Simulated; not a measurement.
# Simulated STM of Pt(111)-(2x2)-Tl surface alloy, part 2 of 3

Aim: Tersoff-Hamann images and vacuum spectra of Pt(111)-(2x2)-Tl surface alloy.

Plane-wave DFT, PBE, built-in PAW (the session's first sound run).

So far, work function, upper face (eV): step 2 (relaxation) 4.57.

## Step 3: Band densities for the images

This step: plane-wave DFT, PBE, built-in PAW; Tersoff-Hamann images.

In the Tersoff-Hamann model the current follows the density of the states between the Fermi level and the bias, at the tip's place. That density is a faint tail, so the mesh is dense, empty bands are added and converged tightly, and narrow windows give the spectrum.

Contents of input.yaml:

```yaml
crystal:
  lattice:
    - [5.5437171645, 0.0, 0.0]
    - [2.7718585823, 4.8009998959, 0.0]
    - [0.0, 0.0, 24.2336391657]
  atoms:
    - { symbol: Pt, position: [0.0, 0.0, 0.3507521071] }
    - { symbol: Pt, position: [0.0, 0.5, 0.3507521071] }
    - { symbol: Pt, position: [0.5, 0.0, 0.3507521071] }
    - { symbol: Pt, position: [0.5, 0.5, 0.3507521071] }
    - { symbol: Pt, position: [0.1666666667, 0.1666666667, 0.4441434892] }
    - { symbol: Pt, position: [0.1666666667, 0.6666666667, 0.4441434892] }
    - { symbol: Pt, position: [0.6666666667, 0.1666666667, 0.4441434892] }
    - { symbol: Pt, position: [0.6666666667, 0.6666666667, 0.4441434892] }
    - { symbol: Pt, position: [0.3351479517, 0.3351479517, 0.5402977845] }
    - { symbol: Pt, position: [0.3351479517, 0.8297040966, 0.5402977845] }
    - { symbol: Pt, position: [0.8297040966, 0.3351479517, 0.5402977845] }
    - { symbol: Pt, position: [0.8333333333, 0.8333333333, 0.5392559854] }
    - { symbol: Pt, position: [-0.0005146792, -0.0005146792, 0.6333756527] }
    - { symbol: Pt, position: [-0.0005146792, 0.5010293584, 0.6333756527] }
    - { symbol: Pt, position: [0.5010293584, -0.0005146792, 0.6333756527] }
    - { symbol: Tl, position: [0.5, 0.5, 0.6724387433] }
kpoints:
  mp_grid: { grid: [12, 12, 1] }
hamiltonian:
  xc: pbe
scf:
  occupations: { method: fermi_dirac, width: 0.05 }
  convergence: { dr2_threshold: 1.0e-09 }
  n_extra_bands: 31
efield:
  axis: 3
  dipole_correction: true
  ramp_position: 0.97
  ramp_width: 0.06
output:
  band_densities:
    - { e_range: [-0.05, 0] }
    - { e_range: [-0.4, 0] }
    - { e_range: [-1.2, 0] }
    - { e_range: [0, 0.05] }
    - { e_range: [0, 0.4] }
    - { e_range: [0, 1.2] }
    - { e_range: [-2.0, -1.8] }
    - { e_range: [-1.8, -1.6] }
    - { e_range: [-1.6, -1.4] }
    - { e_range: [-1.4, -1.2] }
    - { e_range: [-1.2, -1.0] }
    - { e_range: [-1.0, -0.8] }
    - { e_range: [-0.8, -0.6] }
    - { e_range: [-0.6, -0.4] }
    - { e_range: [-0.4, -0.2] }
    - { e_range: [-0.2, 0.0] }
    - { e_range: [0.0, 0.2] }
    - { e_range: [0.2, 0.4] }
    - { e_range: [0.4, 0.6] }
    - { e_range: [0.6, 0.8] }
    - { e_range: [0.8, 1.0] }
    - { e_range: [1.0, 1.2] }
    - { e_range: [1.2, 1.4] }
    - { e_range: [1.4, 1.6] }
    - { e_range: [1.6, 1.8] }
    - { e_range: [1.8, 2.0] }
  band_residual_tolerance: 0.0001
  dos: { projected: true, e_range: [-5, 4] }
  write_potential: true
  write_density: true
  volumetric_format: npy
```

Run with:

```sh
$ dft run input.yaml --threads 4 --pin off --max-ram 12288MiB --backend cpu --events-out ev --progress --plain --runs-dir out
```

Numbers of over 12 decimals in the logs are rounded to 6 here.

The program printed:

```text
[...]
Crystal: 16 atoms, lattice volume = 644.988 Å³
Basis set: ecut = 420 eV, 12645 PW (Γ)
Bands: 173, of which v1, the nominal top of the filled ones, is band 142 counted from 1 (141 counted from 0)
Symmetry: 6 space group operations
[...]
k-points: 19 of 144 (time reversal used)
[...]
SCF iter   1: F=—  HF=-199285.923984 eV  |F-HF|=—  |Δ(HF+E_count)|=         —  Δρ=8.17e-3  dr2=4.80e0  ethr=1.77e-3  p=0.105 e·Å  D=2.94e-2 V/Å  ΔV_dip=-0.71 eV  dr2_dipole=1.63e0  V_vac-E_F(+/−)=4.51/5.22 eV  ⟨swp⟩=7.9  Hψ=13709  notcnv=0  defer=287
[...]
SCF iter  14: F=-199285.866066 eV  HF=-199285.866066 eV  |F-HF|=1.31e-9  |Δ(HF+E_count)|=  8.44e-10  Δρ=1.73e-7  dr2=9.93e-10  ethr=1.00e-12  p=0.165 e·Å  D=4.63e-2 V/Å  ΔV_dip=-1.12 eV  dr2_dipole=2.69e-10  V_vac-E_F(+/−)=4.56/5.68 eV  ⟨swp⟩=18.2  Hψ=15756  notcnv=0
SCF 1 converged in 14 iterations: F = -199285.866066 eV  dr2 = 9.93e-10
[...]
WARN: The output density's exchange-correlation potential varies sharply where the density is thin. Do not read a vacuum level from v_tot or v_xc, or from such a field of the output density. On a cell that repeats whose density bears no net charge and no dipole along the vacuum's axis use v_es (v_loc + v_h of the components); under efield.dipole_correction with no amplitude use v_es + v_field, which holds any externa [...]
SCF converged after 14 iterations
Free energy (F): -199285.866066 eV
[...]
Internal energy: -199285.648564 eV  (E = F + TS)
E sigma→0 (E₀):  -199285.757315 eV
Entropy (-TS):   -0.217502 eV (-13.594 meV/atom)
Fermi energy:    5.460220 eV
Dipole field:    D = 0.046319 V/Å  (p = 0.165100 e·Å, saw-weighted, corrected)
Work function:   Φ+ = 4.5622 eV   Φ− = 5.6847 eV
[...]
--- Band table (eV; the first three rows and the last of 19) ---
  k-point 0: bands = [... 138 lower, 5.7994, 5.7994, 5.8025, 6.0545, 6.0545, 6.0545, 6.2184, 6.2488, ... 27 higher]
  k-point 1: bands = [... 138 lower, 5.6926, 5.7442, 5.8294, 5.8938, 5.9225, 5.9764, 6.0471, 6.0683, ... 27 higher]
  k-point 2: bands = [... 138 lower, 5.4240, 5.4383, 5.5868, 5.6627, 5.7009, 5.7688, 5.8659, 6.0537, ... 27 higher]
  k-point 18: bands = [... 138 lower, 5.0211, 5.0506, 5.0604, 5.1111, 5.1426, 5.2042, 5.2723, 5.2822, ... 27 higher]
--- Band densities, each state counted as filled ---
  window                                       electrons  max residual (eV)  cut levels
  e_range: [-0.05, 0]                           1.361111             2.7e-6           0
  e_range: [-0.4, 0]                           11.416667             2.7e-6           0
  e_range: [-1.2, 0]                           30.263889             2.7e-6           0
  e_range: [0, 0.05]                            1.416667             4.3e-6           0
  e_range: [0, 0.4]                             8.041667             1.7e-5           0
  e_range: [0, 1.2]                            12.736111             1.7e-5           0
  e_range: [-2, -1.8]                           4.041667             1.5e-6           0
  e_range: [-1.8, -1.6]                         3.861111             1.0e-6           0
  e_range: [-1.6, -1.4]                         4.583333             1.9e-6           0
  e_range: [-1.4, -1.2]                         5.263889             2.0e-6           0
  e_range: [-1.2, -1]                           5.111111             2.2e-6           0
  e_range: [-1, -0.8]                           4.986111             2.2e-6           0
  e_range: [-0.8, -0.6]                         4.527778             1.9e-6           0
  e_range: [-0.6, -0.4]                         4.222222             2.0e-6           0
  e_range: [-0.4, -0.2]                         5.652778             2.2e-6           0
  e_range: [-0.2, 0]                            5.763889             2.7e-6           0
  e_range: [0, 0.2]                             4.722222             1.4e-5           0
  e_range: [0.2, 0.4]                           3.319444             1.7e-5           0
  e_range: [0.4, 0.6]                           1.486111             1.3e-5           0
  e_range: [0.6, 0.8]                           1.958333             1.2e-5           0
  e_range: [0.8, 1]                             0.583333             7.7e-6           0
  e_range: [1, 1.2]                             0.666667             1.3e-5           0
  e_range: [1.2, 1.4]                           1.166667             5.7e-6           0
  e_range: [1.4, 1.6]                           1.250000             5.3e-6           0
  e_range: [1.6, 1.8]                           0.652778             5.2e-6           0
  e_range: [1.8, 2]                             0.569444             3.1e-5           0
```

Elapsed: 99 s, on 4 threads of Arm Neoverse V2, shared host; peak memory 3.5 GiB; 6.5 min of CPU time.

The column dr2 measures how far the density is from self-consistency, as an energy; F and HF (Harris–Foulkes) agree once it is small.

Numbers from this step:

* energy at zero smearing: -199285.7573 eV
* work function, upper face: 4.562 eV
* work function, lower face: 5.685 eV
* dipole along the normal: 0.1651 e·Å
* decay constant at -0.05 V: 1.150 Å⁻¹
* decay constant at -0.4 V: 1.209 Å⁻¹
* decay constant at -1.2 V: 1.250 Å⁻¹
* decay constant at +0.05 V: 1.246 Å⁻¹
* decay constant at +0.4 V: 1.185 Å⁻¹
* decay constant at +1.2 V: 1.107 Å⁻¹
* step between the vacuum levels: -1.122 eV

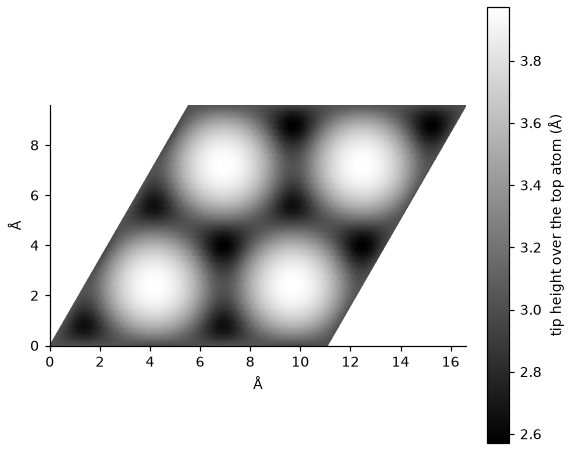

Tip height over the top atom over a1 and a2. Constant current at the density 9.417e-07 e/Å^3, sample bias +0.05 V. The cell is repeated, with its origin at the lower left corner.

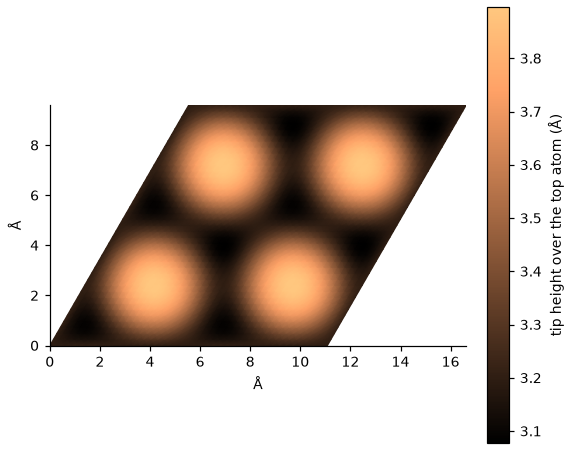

Tip height over the top atom over a1 and a2. Constant current at the density 1.451e-05 e/Å^3, sample bias +0.4 V. The cell is repeated, with its origin at the lower left corner.

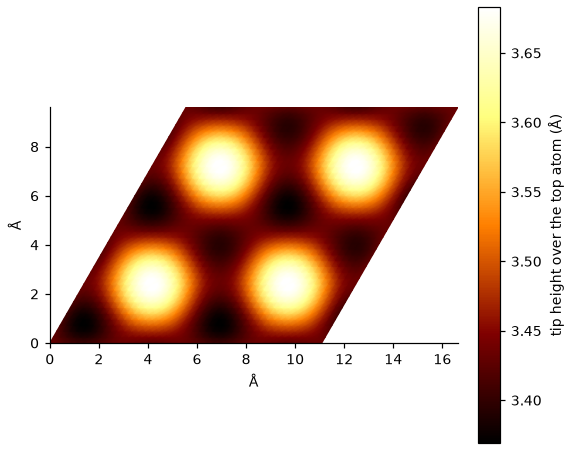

Tip height over the top atom over a1 and a2. Constant current at the density 1.695e-06 e/Å^3, sample bias -0.05 V. The cell is repeated, with its origin at the lower left corner.

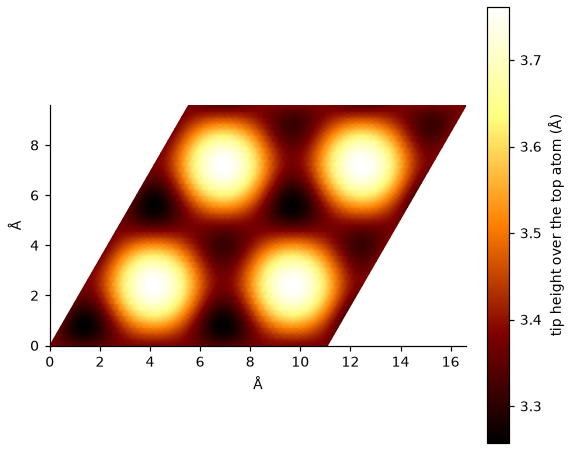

Tip height over the top atom over a1 and a2. Constant current at the density 2.617e-05 e/Å^3, sample bias -1.2 V. The cell is repeated, with its origin at the lower left corner.

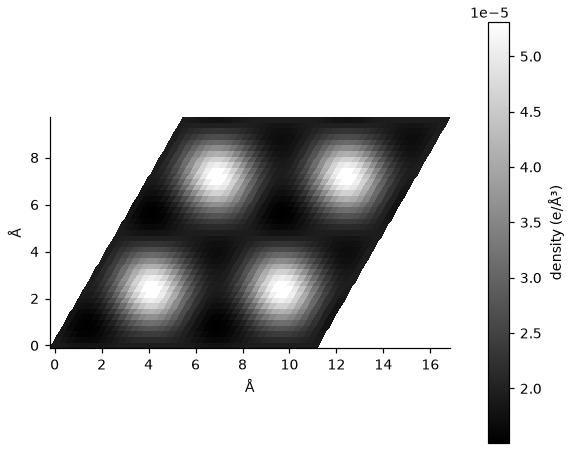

Density over a1 and a2. Constant height 3.5 Å over the top atom, sample bias -1.2 V. The cell is repeated, with its origin at the lower left corner.

Table of local density of states 4 A over the top atom by energy, zero at the Fermi level; values in e/(Å³ eV):

```
energy (eV)  mean over the cell  over Tl (atom 16)  over Pt (atom 13)
      -1.90              2.9e-6             4.1e-6             2.5e-6
      -1.70              5.4e-6             7.5e-6             4.7e-6
      -1.50              4.7e-6             9.7e-6             3.3e-6
      -1.30              5.0e-6             8.1e-6             4.1e-6
      -1.10              4.8e-6             1.0e-5             3.3e-6
      -0.90              5.4e-6             1.2e-5             3.6e-6
      -0.70              6.9e-6             8.6e-6             6.4e-6
      -0.50              5.6e-6             1.2e-5             3.8e-6
      -0.30              6.6e-6             1.3e-5             5.0e-6
      -0.10              8.3e-6             1.4e-5             6.7e-6
      -0.03              1.1e-5             1.5e-5             9.6e-6
       0.03              5.4e-6             1.8e-5             2.0e-6
       0.10              9.8e-6             2.5e-5             5.5e-6
       0.30              1.2e-5             3.2e-5             7.4e-6
       0.50              7.1e-6             1.0e-5             6.3e-6
       0.70              2.9e-5             5.1e-5             2.3e-5
       0.90              1.4e-5             2.3e-5             1.2e-5
       1.10              1.5e-5             2.7e-5             1.2e-5
       1.30              3.9e-5             8.3e-5             2.6e-5
       1.50              3.5e-5             5.7e-5             2.8e-5
       1.70              6.0e-5             1.5e-4             3.5e-5
       1.90              3.4e-5             5.8e-5             2.7e-5
```

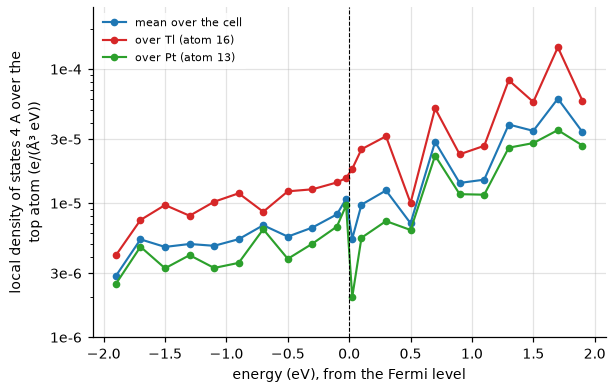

Local density of states 4 A over the top atom, plotted against energy.

States from 0 to 0.4 eV. Planar mean of the window's density against height over the top atom:

```
height over the top atom (Å)  planar mean of the window's density (e/Å³)
                        1.50                                     0.00129
                        1.75                                      7.8e-4
                        2.00                                      4.5e-4
                        2.25                                      2.6e-4
                        2.50                                      1.5e-4
                        2.75                                      8.4e-5
                        3.00                                      4.7e-5
                        3.25                                      2.6e-5
                        3.50                                      1.5e-5
                        3.75                                      8.0e-6
                        4.00                                      4.4e-6
                        4.25                                      2.5e-6
                        4.50                                      1.4e-6
                        4.75                                      7.5e-7
                        5.00                                      4.1e-7
                        5.25                                      2.3e-7
                        5.50                                      1.3e-7
                        5.75                                      7.0e-8
                        6.00                                      3.9e-8
                        6.25                                      2.2e-8
                        6.50                                      1.2e-8
```

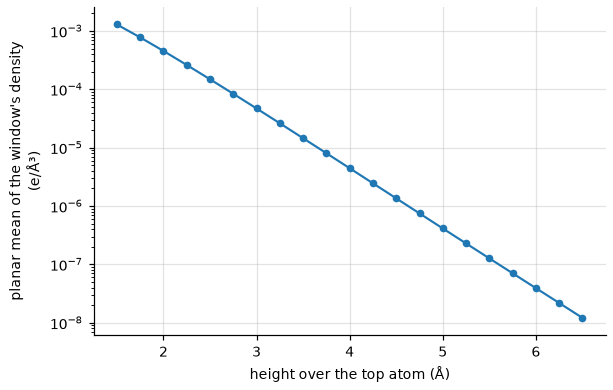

Planar mean of the window's density against height over the top atom.

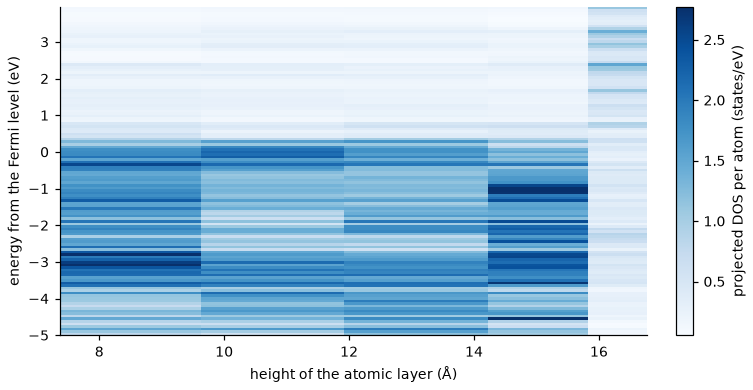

Projected DOS per atom over height of the atomic layer and energy from the Fermi level. Layers: Pt4 Pt4 Pt4 Pt3 Tl from below.

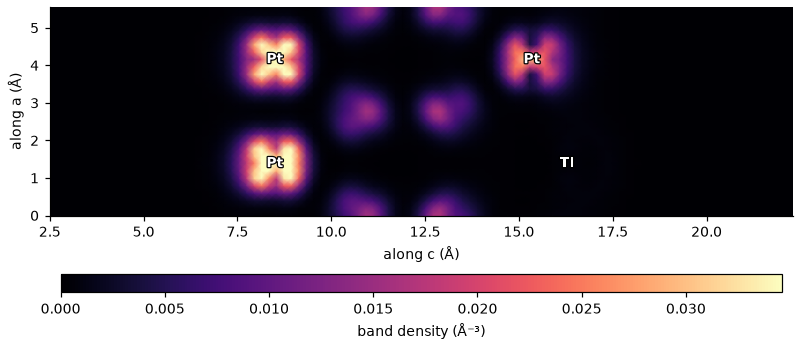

Band density in the ca plane at fractional y = 0.500, with atoms of Pt and Tl within 0.2 Å of it. The map starts off the cell's origin, so that atoms lie inside it. The far vacuum is left out of the map.

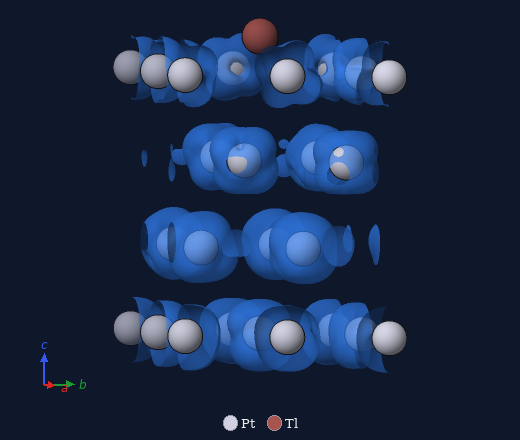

Surface of band density = 0.0093 Å⁻³, which holds about 70 % of the integral of its size.

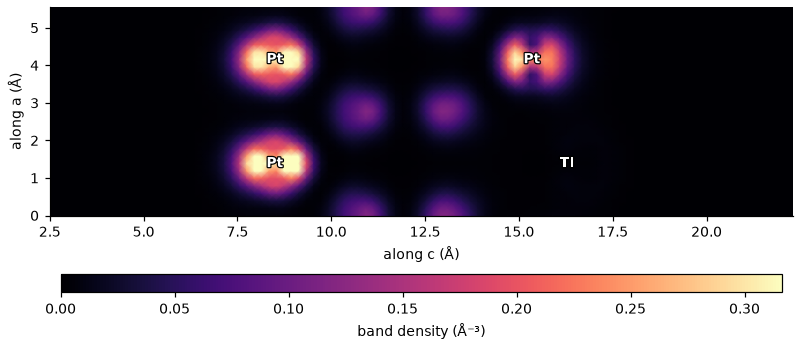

Band density in the ca plane at fractional y = 0.500, with atoms of Pt and Tl within 0.2 Å of it. The map starts off the cell's origin, so that atoms lie inside it. The far vacuum is left out of the map.

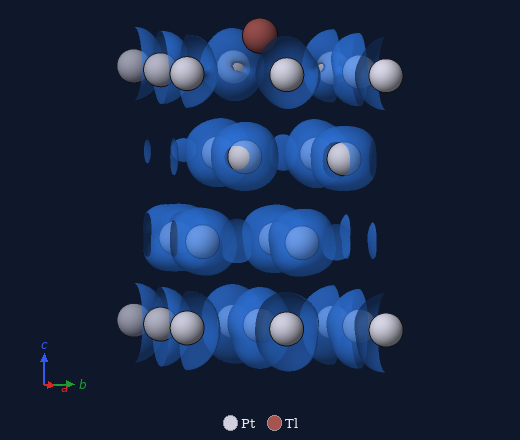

Surface of band density = 0.072 Å⁻³, which holds about 70 % of the integral of its size.

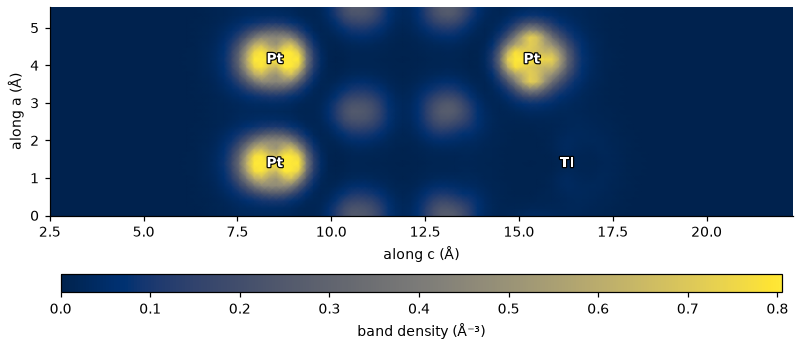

Band density in the ca plane at fractional y = 0.500, with atoms of Pt and Tl within 0.2 Å of it. The map starts off the cell's origin, so that atoms lie inside it. The far vacuum is left out of the map.

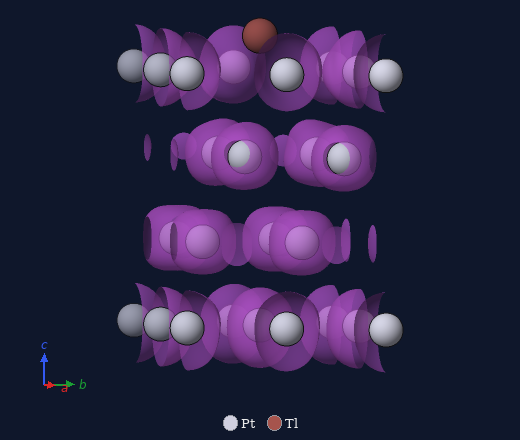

Surface of band density = 0.17 Å⁻³, which holds about 70 % of the integral of its size.

By hand: a state at energy E under a flat barrier decays with κ = 0.512 √(barrier in eV) Å⁻¹. For the window at +0.05 V the mean barrier is 4.56 − (+0.03) = 4.54 eV, so κ = 1.09 Å⁻¹ for states at the zone centre; the fit gives 1.25 Å⁻¹. It is larger, as for states with momentum along the surface, which decay faster.

Over the biases and setpoints the corrugation runs from 0.32 to 1.4 Å.

[end of part 2 of 3]

[Logs are printed without paths, hosts, clocks, repeated set-up lines and the standing remarks that a program may print on its own settings, such as how far it seeks lower states.]

[Hosts, paths, dates, database ids (printed as entryN), source tags and the programs' standing remarks are cut or masked in the printed files.]
